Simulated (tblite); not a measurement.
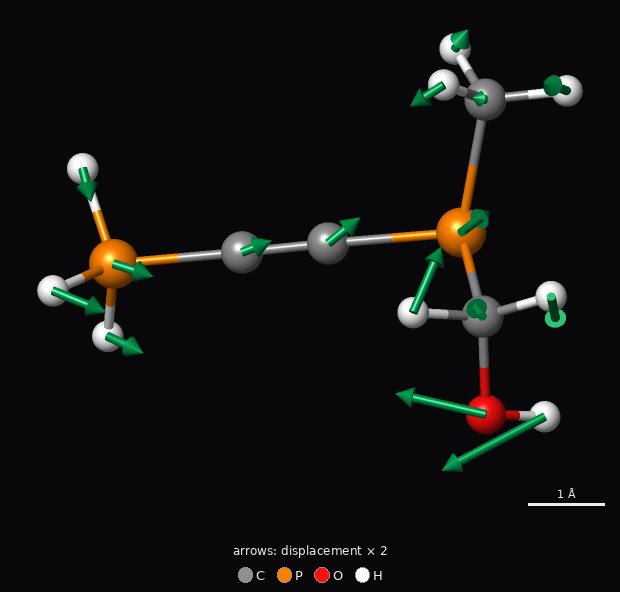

A relaxation of C₄H₉OP₂ (charge +1). The starting structure is drawn; green arrows show the displacements, 2 times their true length. The two geometries are superimposed by the best rigid fit.

The picture is a ball-and-stick view, seen at a tilt.

These are results of tblite, GFN2-xTB geometry optimisation, gas phase, not measurements. 

Describe the change and its energy.

Answer. The atom that moves furthest after the best rigid fit is an H atom (0.79 Å). By element the largest moves are H 0.79 Å, O 0.62 Å, P 0.35 Å, C 0.28 Å. Near-neighbour distances that change, for instance: C–P 1.845 → 1.762 Å, C–P 1.768 → 1.717 Å, H–P 1.418 → 1.378 Å, C–H 1.134 → 1.094 Å. Among the angles between lasting bonds that change: C–P–C 108.6° → 94.5°, C–P–C 108.7° → 98.3°, P–C–C 178.8° → 170.1°. Among other motions, groups turn about C–P by about 25°, C–O by about 20°. Over 96 geometry steps the energy falls by 69.9 kJ/mol.

Cost: the GFN2-xTB geometry optimisation behind this (16 atoms in its input) took 1 s on one thread of Arm Neoverse N1, with a peak memory of 0.18 GiB. The host was shared with other jobs.
